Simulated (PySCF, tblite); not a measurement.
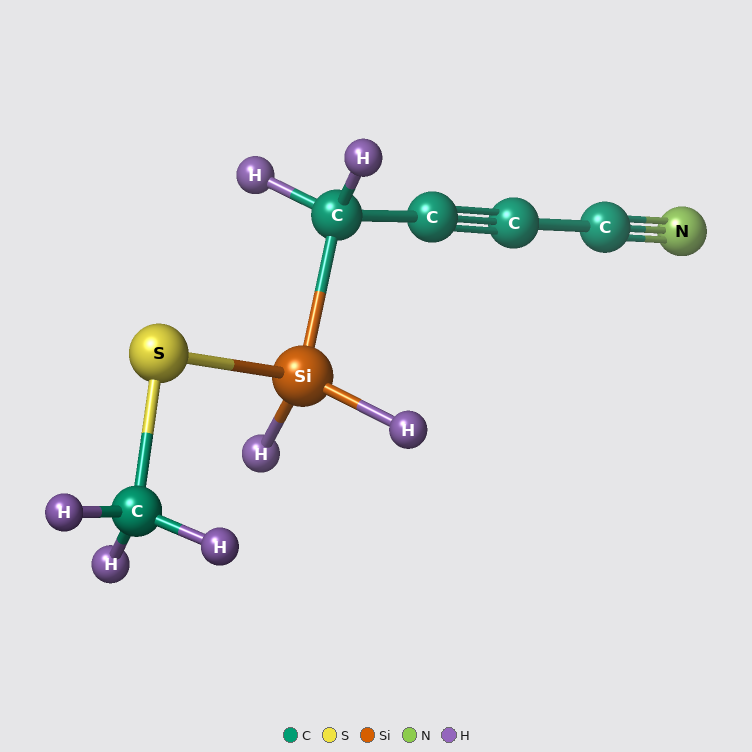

Double and triple bonds are drawn as two and three sticks.

The geometry was computed by an optimisation with GFN2-xTB. A GFN2-xTB frequency run at this geometry shows a minimum.

Description:

It has 15 atoms: 5 carbon, 7 hydrogen, 1 nitrogen, 1 sulfur and 1 silicon (C₅H₇NSSi). Its SMILES string is `CS[SiH2]CC#CC#N`. It has no ring. Among its groups: nitrile, alkyne, Si–H bond. The point group is Cs. Coordination: 2 C tetrahedral; 1 S bent; 1 Si tetrahedral; 3 C linear.

More results for the same structure follow; atom numbers are the same in all pictures, views and colours differ.

Geometry

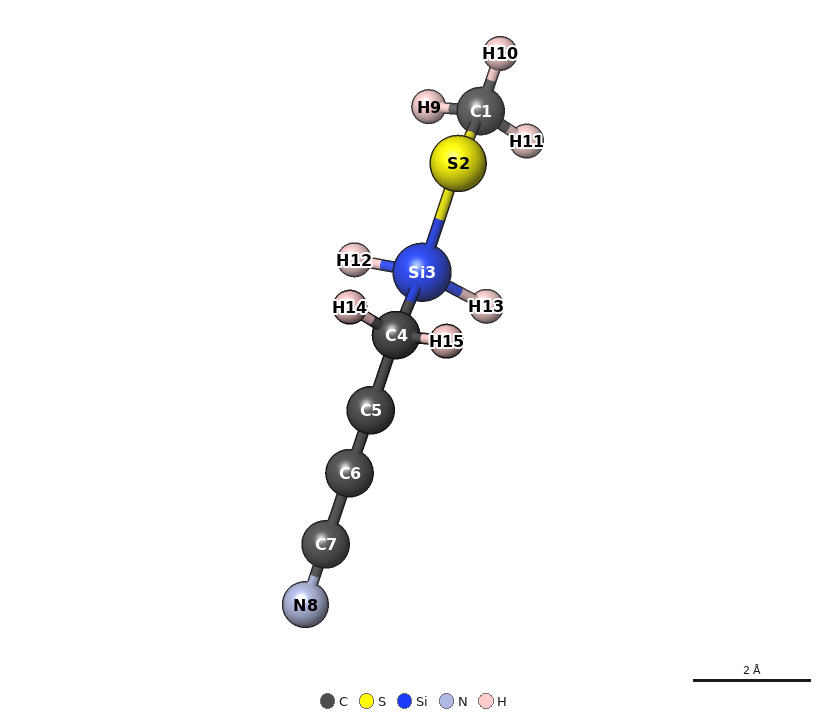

Atoms carry their numbers in the input. A GFN2-xTB frequency run at this geometry shows a minimum.

What are the angles S2–C1–H10, S2–C1–H9, C1–S2–Si3, S2–Si3–C4, S2–Si3–H12, C4–Si3–H12, Si3–C4–C5, Si3–C4–H14, C5–C4–H14, C4–C5–C6, C5–C6–C7, C6–C7–N8?

| angle | degrees |
| --- | --- |
| S2–C1–H10 | 106.9 |
| S2–C1–H9 | 109.6 |
| C1–S2–Si3 | 99.4 |
| S2–Si3–C4 | 104.5 |
| S2–Si3–H12 | 109.5 |
| C4–Si3–H12 | 111.3 |
| Si3–C4–C5 | 110.4 |
| Si3–C4–H14 | 109.9 |
| C5–C4–H14 | 109.4 |
| C4–C5–C6 | 177.7 |
| C5–C6–C7 | 178.9 |
| C6–C7–N8 | 179.7 |

Bond orders

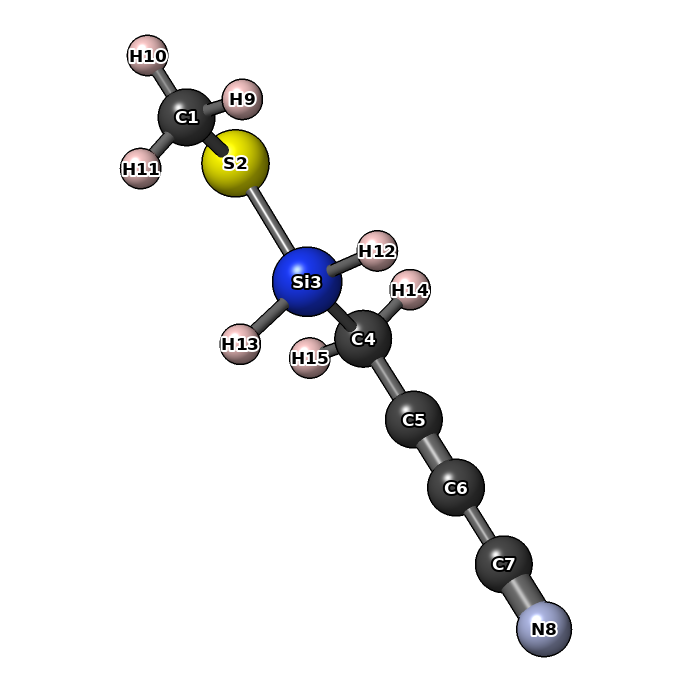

The thickness of each stick grows with its Mayer bond order. A GFN2-xTB frequency run at this geometry shows a minimum. Level of theory: PBE0/pcSseg-1 (PySCF 2.14.0).

Which bond has the highest Mayer bond order?

Answer. C7–N8, 2.88, at a length of 1.150 Å.

List the Mayer bond orders of C1–S2, C1–H10, C1–H9, S2–Si3, Si3–C4, Si3–H12, C4–C5, C4–H14, C5–C6, C6–C7, C7–N8 (one bond of each equivalent set).

```csv
bond,Mayer order,length (Å)
C1–S2,0.99,1.816
C1–H10,0.96,1.085
C1–H9,0.95,1.085
S2–Si3,0.98,2.141
Si3–C4,0.85,1.910
Si3–H12,0.92,1.461
C4–C5,1.20,1.426
C4–H14,0.90,1.092
C5–C6,2.09,1.209
C6–C7,1.16,1.359
C7–N8,2.88,1.150
```

Dipole moment

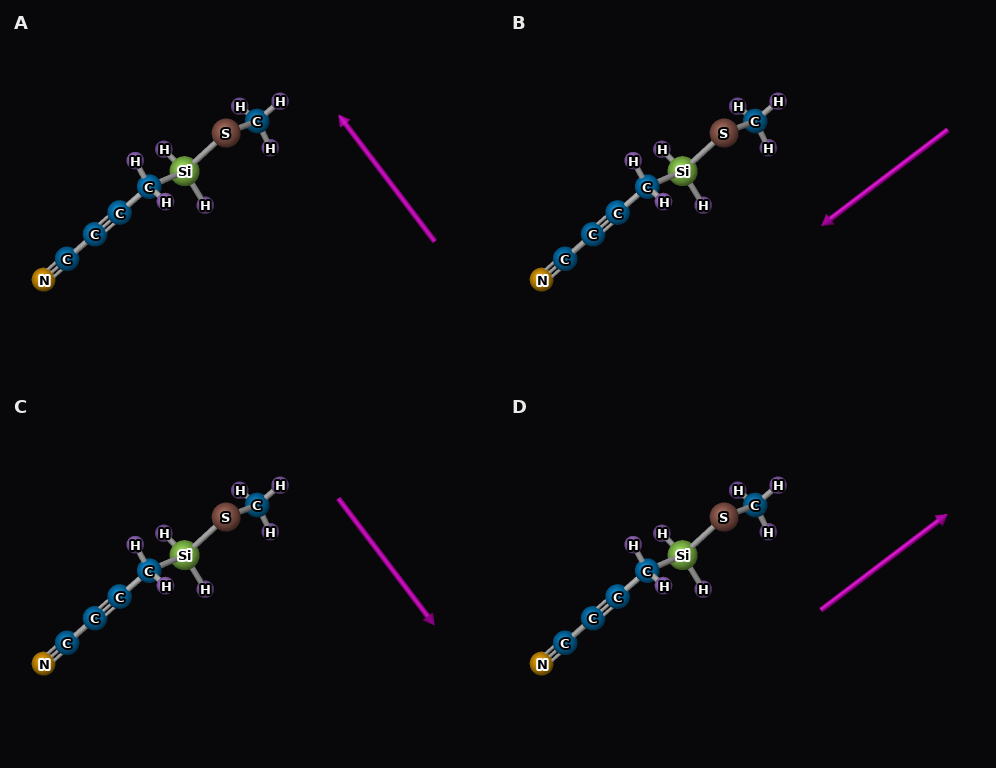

The same molecule four times, each with an arrow. A GFN2-xTB frequency run at this geometry shows a minimum. Method: PBE0/pcSseg-1, gas phase (PySCF 2.14.0).

Which arrow points along the dipole moment, from the negative to the positive end?

Answer. D. The dipole moment is 5.26 D.

Charges

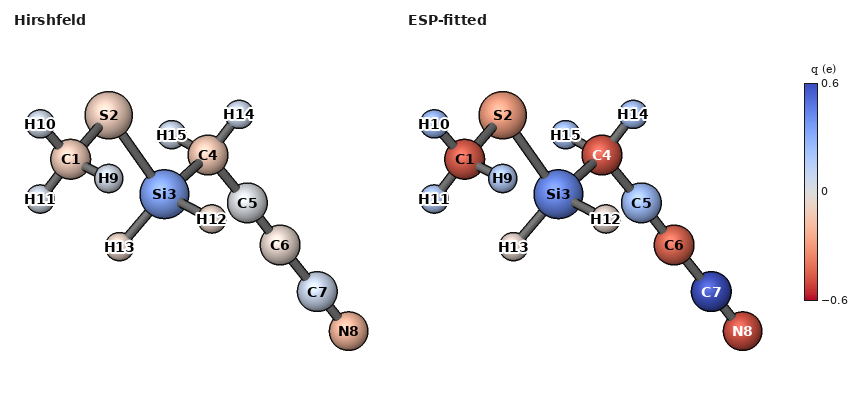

Atomic charges of one calculation by 2 schemes, on one colour scale. A GFN2-xTB frequency run at this geometry shows a minimum. Computed with PBE0/pcSseg-1 (PySCF 2.14.0).

Which scheme gives the most polar picture (largest mean size of the charges)?

Answer. The ESP-fitted charges are the largest in size here.

On which atom do the schemes disagree most?

Answer. On C7 (from 0.08 to 0.58 e).

List the charges (e), one line for each set of equivalent atoms.

| atom | Hirshfeld | ESP-fitted |
| --- | --- | --- |
| C1 | −0.11 | −0.45 |
| S2 | −0.10 | −0.27 |
| Si3 | 0.33 | 0.42 |
| C4 | −0.13 | −0.47 |
| C5 | 0.02 | 0.23 |
| C6 | −0.05 | −0.43 |
| C7 | 0.08 | 0.58 |
| N8 | −0.20 | −0.48 |
| H9, H11 | 0.05 | 0.16 |
| H10 | 0.06 | 0.23 |
| H12, H13 | −0.07 | −0.05 |
| H14, H15 | 0.07 | 0.21 |

The geometry is semi-empirical. Around Si such bond lengths and angles can be off by a tenth of an ångström or more and by several degrees, and values that hang on the shape move with them.

Wall-clock, with 15 atoms in the input: PBE0/pcSseg-1 NMR shielding in PySCF, 39 s, on one thread of Arm Neoverse V1. Time covers all that its run computed. The hosts were shared with other jobs, which can slow a run.
